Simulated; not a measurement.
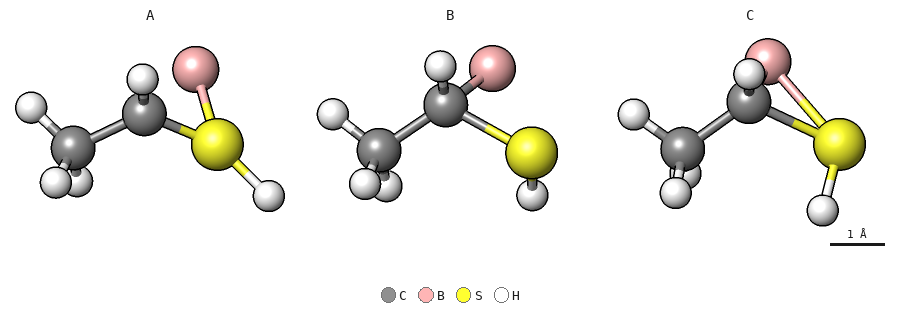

3 geometries from one relaxation of C₂H₅BS, in shuffled order. Style: ball-and-stick. Shown face on.

It is one of the separated reactants of a reaction.

These are results of an electronic-structure code, RKS PBE-D4/def2-SVP, not measurements. (force threshold 0.03 eV/Å; at most 250 steps)

**Order the frames from highest to lowest energy.**

A, C, B. They are steps 0, 7, 20, at +64.5 kcal/mol, +9.27 kcal/mol relative to the last. The atom that moves furthest after the best rigid fit is an H atom (0.88 Å). By element the largest moves are H 0.88 Å, S 0.77 Å, C 0.20 Å, B 0.17 Å. Some distances before and after: B–S 1.739 → 2.293 Å, C–S 1.532 → 1.867 Å, B–C 1.879 → 1.567 Å, C–H 1.093 → 1.110 Å. Bonds break, among them: B–S (1.74 → 2.29 Å). Among the angles between lasting bonds that change: C–S–H 148.5° → 96.3°, S–C–H 118.2° → 102.9°, C–C–S 123.8° → 117.8°. Groups turn about C–S by about 115°. The energy falls by 64.5 kcal/mol in 17 accepted moves (20 points after the start). Largest force component: 7.1 eV/Å at the start, 0.014 eV/Å at the end. The line search rejected the trial steps at points 14, 17, 19 of the run.

Run time: the run behind this (9 atoms in its input) needed 23 s of wall time on 2 threads of AMD EPYC 7B13. The command was `dft run in.yaml --threads 2 --pin off --events-out ev --progress --plain --max-ram 4352MiB`. The host was shared, so the time is rough. The program was a development build.
